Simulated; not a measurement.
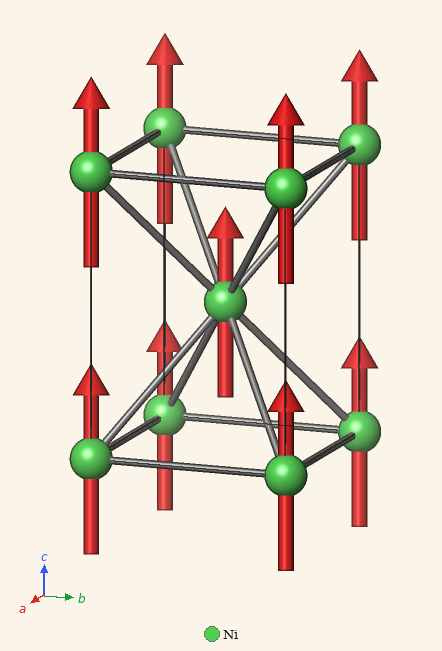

This ball-and-stick model is shown slightly off an axis. The edges of the cell (the run's own, in a reduced setting) are marked. Arrows are the site magnetic moments above 0.25 μB; longer means larger, and red and blue are up and down (without spin-orbit coupling the axis itself is arbitrary).

This is the state reached for Ni. All computed values are from DFT PBE, scalar-relativistic, plane waves, PAW. Settings: wavefunction cutoff 600 eV, k-points about 0.25 Å⁻¹ apart, Gaussian smearing of 0.05 eV, collinear spins.

### How are the moments ordered?

Ferromagnetic (within this cell). Site moments: 2 Ni +0.7 μB. The net spin moment of the whole cell is 1.3 μB.

The initial geometry was the standard structure of this element. Earlier steps of the study may have refined or changed the cell and positions. The program was used for an electronic-structure calculation on it.

A run of the PBE single point behind this (2 atoms in its input) needed 3.2 min (wall time) on 2 threads (processor not recorded). The program was a development build.
